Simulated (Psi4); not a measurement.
# GeSiH5 (SMILES [SiH2][GeH3]) at UHF/3-21G

What is the energy change on altering one bond length of GeSiH5 at UHF/3-21G? 

The results are computed with Psi4 1.11.

5 further runs of the same task are left out: 4 that didn't finish, 1 set aside as unsound or not needed.

## Step 1: Starting point

GeSiH5: 7 atoms, total charge 0, spin state doublet. As SMILES, `[SiH2][GeH3]`. The shape is that of a PBE0-D4/def2-TZVP optimisation.

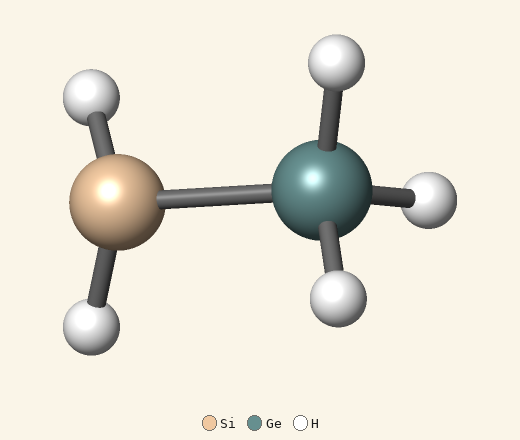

Viewed from a chosen angle; silicon light orange, germanium teal, hydrogen white.

## Step 2: Energy and forces at UHF/3-21G

Contents of geh5si.py:

```python
import psi4

psi4.set_memory(1600000000)
psi4.set_num_threads(1)
psi4.set_output_file('output.dat', False)

molecule = psi4.geometry("""
0 2
Si
Ge 1 2.370434
H 1 1.488921 2 113.39896
H 1 1.488941 3 109.62619 2 -127.7742
H 2 1.536849 1 109.5778 3 177.91437
H 2 1.540932 5 108.40589 1 -122.51351
H 2 1.536868 5 108.73572 6 -117.61177
symmetry c1
""")

psi4.set_options({
    'basis': '3-21G',
    'reference': 'uhf',
    'puream': True,
    'e_convergence': 1e-09,
    'd_convergence': 1e-08,
    'scf_type': 'pk',
    'maxiter': 100,
})

E, wfn = psi4.gradient("hf", molecule=molecule, return_wfn=True)
psi4.oeprop(wfn, "LOWDIN_CHARGES", "MULLIKEN_CHARGES", "DIPOLE")
print('gradient / Eh bohr^-1')
print(E.np.round(6))
print(f'energy = {wfn.energy():.10f} Eh')
```

Run with:

```console
python geh5si.py
```

output.dat, cut to the lines that bear on the results:

```text
[...]
  Running in c1 symmetry.
[...]
  Nuclear repulsion =  161.873854972780038
[...]
  Multiplicity = 2
[...]
  Nalpha       = 26
  Nbeta        = 25
[...]
    Number of basis functions: 45
[...]
   @UHF iter   1: -2355.06582004853999   -3.94681e+00   1.82167e-02 ADIIS/DIIS
[...]
   @UHF iter  13: -2355.57427390888461   -7.27596e-12   9.80252e-09 DIIS
[...]
   @S^2 Observed:                7.577601208E-01
[...]
    Orbital Energies [Eh]
    ---------------------
    Alpha Occupied:
       1A   -402.680765     2A    -68.291700     3A    -51.910413
       4A    -45.921576     5A    -45.921402     6A    -45.921330
       7A     -7.140803     8A     -6.108198     9A     -5.095211
      10A     -5.094705    11A     -5.094436    12A     -4.209094
      13A     -4.201263    14A     -4.200947    15A     -1.543175
      16A     -1.542880    17A     -1.542532    18A     -1.541156
      19A     -1.541137    20A     -0.772328    21A     -0.682003
      22A     -0.498430    23A     -0.481458    24A     -0.462099
      25A     -0.416603    26A     -0.324554
    Alpha Virtual:
[...]
  @UHF Final Energy: -2355.57427390888461
   => Energetics <=
    Nuclear Repulsion Energy =            161.8738549727800375
    One-Electron Energy =               -3609.0760309133588635
    Two-Electron Energy =                1091.6279020316940205
    Total Energy =                      -2355.5742739088846065
  UHF NO Occupations:
  HONO-2 :   24  A 1.9990485
  HONO-1 :   25  A 1.9982531
[...]
  -Total Gradient:
     Atom            X                  Y                   Z
    ------   -----------------  -----------------  -----------------
       1       -0.001309689021    -0.000648964887     0.008709726620
       2       -0.000060689813    -0.000050619461    -0.011601269311
       3        0.000525238816     0.000013935911     0.000437044588
       4        0.000303537453     0.000388742075     0.000436601297
       5        0.000118793664     0.000350645494     0.000542989267
       6        0.000075294643     0.000054890343     0.000922952325
       7        0.000347514256    -0.000108629476     0.000551955361
[...]
 Multipole Moments:
 ------------------------------------------------------------------------------------
     Multipole            Electronic (a.u.)      Nuclear  (a.u.)        Total (a.u.)
 ------------------------------------------------------------------------------------
 L = 1.  Multiply by 2.5417464519 to convert [e a0] to [Debye]
 Dipole X            :         -1.1350138            1.0587725           -0.0762413
 Dipole Y            :         -0.5771821            0.5389918           -0.0381903
 Dipole Z            :          7.2302698           -7.1765990            0.0536709
 Magnitude           :                                                    0.1007561
[...]
  Mulliken Charges: (a.u.)
   Center  Symbol    Alpha    Beta     Spin     Total
       1    SI     7.48048  6.29307  1.18741  0.22645
       2    GE    15.68066 15.77470 -0.09405  0.54464
       3     H     0.54066  0.61025 -0.06959 -0.15090
       4     H     0.54063  0.61021 -0.06959 -0.15084
       5     H     0.57746  0.58055 -0.00310 -0.15801
       6     H     0.60257  0.55076  0.05182 -0.15333
       7     H     0.57755  0.58046 -0.00291 -0.15801
   Total alpha = 26.00000, Total beta = 25.00000, Total charge =  0.00000
  Lowdin Charges: (a.u.)
[...]
```

On the terminal:

```text
gradient / Eh bohr^-1
[[-1.3100e-03 -6.4900e-04  8.7100e-03]
 [-6.1000e-05 -5.1000e-05 -1.1601e-02]
 [ 5.2500e-04  1.4000e-05  4.3700e-04]
 [ 3.0400e-04  3.8900e-04  4.3700e-04]
 [ 1.1900e-04  3.5100e-04  5.4300e-04]
 [ 7.5000e-05  5.5000e-05  9.2300e-04]
 [ 3.4800e-04 -1.0900e-04  5.5200e-04]]
energy = -2355.5742739089 Eh
```

It took 2.3 s on 1 thread of Intel Xeon 6975P-C (Granite Rapids), shared host; peak memory 0.2 GiB.

## Step 3: The distorted shape at the same level

Contents of job.py:

```python
import psi4

psi4.set_memory(1600000000)
psi4.set_num_threads(1)
psi4.set_output_file('run.log', False)

geom = psi4.geometry("""
0 2
Si    -0.134892    -1.321611    -0.358031
Ge     0.248508     1.016689    -0.292331
H      0.173200    -2.103400     1.133900
H     -1.496592    -1.682711    -0.840031
H     -0.003092     1.619089    -1.683631
H     -0.673992     1.724889     0.718569
H      1.706708     1.291089     0.108069
units angstrom
symmetry c1
""")

psi4.set_options({
    'reference': 'uhf',
    'puream': True,
    'e_convergence': 1e-09,
    'd_convergence': 1e-08,
    'scf_type': 'pk',
    'maxiter': 100,
})

E, wfn = psi4.gradient("scf/3-21G", molecule=geom, return_wfn=True)
psi4.oeprop(wfn, "QUADRUPOLE", "MAYER_INDICES", "LOWDIN_CHARGES")
print('gradient / Eh bohr^-1')
print(E.np.round(6))
print(f'energy = {wfn.energy():.10f} Eh')
```

Run with:

```console
python job.py
```

run.log, cut to the lines that bear on the results:

```text
[...]
  Running in c1 symmetry.
[...]
  Nuclear repulsion =  160.938796230269958
[...]
  Multiplicity = 2
[...]
  Nalpha       = 26
  Nbeta        = 25
[...]
    Number of basis functions: 45
[...]
   @UHF iter   1: -2355.05112437249591   -4.00832e+00   1.82284e-02 ADIIS/DIIS
[...]
   @UHF iter  14: -2355.56207445102700   -1.81899e-12   8.05749e-09 DIIS
[...]
   @S^2 Observed:                7.594928942E-01
[...]
  @UHF Final Energy: -2355.56207445102700
   => Energetics <=
    Nuclear Repulsion Energy =            160.9387962302699577
    One-Electron Energy =               -3607.0320072363483632
    Two-Electron Energy =                1090.5311365550517166
    Total Energy =                      -2355.5620744510270015
  UHF NO Occupations:
  HONO-2 :   24  A 1.9987258
  HONO-1 :   25  A 1.9976096
[...]
  -Total Gradient:
     Atom            X                  Y                   Z
    ------   -----------------  -----------------  -----------------
       1       -0.007027407632     0.030472206808    -0.040647211105
       2       -0.002482794832    -0.012401659695    -0.001938196524
       3        0.009488702911    -0.022542393005     0.042633882887
       4       -0.000236333193     0.001288729171    -0.000979577622
       5        0.000199905637     0.001089494262     0.000537089583
       6        0.000088884286     0.001220226486     0.000251521377
       7       -0.000030957154     0.000873396025     0.000142491404
[...]
 Multipole Moments:
 ------------------------------------------------------------------------------------
     Multipole            Electronic (a.u.)      Nuclear  (a.u.)        Total (a.u.)
 ------------------------------------------------------------------------------------
 L = 1.  Multiply by 2.5417464519 to convert [e a0] to [Debye]
 Dipole X            :          2.0278846           -1.9840685            0.0438161
 Dipole Y            :          7.2085364           -7.0606517            0.1478847
 Dipole Z            :         -0.9667916            0.8002329           -0.1665586
 Magnitude           :                                                    0.2270055
 L = 2.  Multiply by 1.3450342976 to convert [e a0^2] to [Debye ang]
 Quadrupole XX       :        -53.4718080           25.8426053          -27.6292026
 Quadrupole XY       :        -43.7612595           43.4390421           -0.3222174
[...]
```

The script printed:

```text
gradient / Eh bohr^-1
[[-7.0270e-03  3.0472e-02 -4.0647e-02]
 [-2.4830e-03 -1.2402e-02 -1.9380e-03]
 [ 9.4890e-03 -2.2542e-02  4.2634e-02]
 [-2.3600e-04  1.2890e-03 -9.8000e-04]
 [ 2.0000e-04  1.0890e-03  5.3700e-04]
 [ 8.9000e-05  1.2200e-03  2.5200e-04]
 [-3.1000e-05  8.7300e-04  1.4200e-04]]
energy = -2355.5620744510 Eh
```

It took 2 s on 1 thread of Intel Xeon 6975P-C (Granite Rapids), shared host; peak memory 0.2 GiB.

## Step 4: Summary of results

At UHF/3-21G:

```
                                                          quantity           value
                                         first shape: total energy  -2355.57427 Eh
                                        first shape: dipole moment          0.26 D
                   first shape: HOMO energy (highest over α and β)        -8.83 eV
                    first shape: LUMO energy (lowest over α and β)         0.84 eV
                                                 first shape: ⟨S²⟩           0.758
                             first shape: largest force on an atom      0.597 eV/Å
                                     distorted shape: total energy  -2355.56207 Eh
                                    distorted shape: dipole moment          0.58 D
               distorted shape: HOMO energy (highest over α and β)        -8.90 eV
                distorted shape: LUMO energy (lowest over α and β)         0.73 eV
                                             distorted shape: ⟨S²⟩           0.759
                         distorted shape: largest force on an atom      2.637 eV/Å
energy change with the Si1–H3 bond stretched from 1.489 to 1.712 Å        0.332 eV
```

In words: With the Si1–H3 bond stretched from 1.489 to 1.712 Å the energy rises by 0.33 eV (7.7 kcal/mol). The first shape isn't relaxed at this level, so the change isn't measured from a minimum. The largest force (first shape) is 0.60 eV/Å: the shape isn't a stationary point for this species at this level.
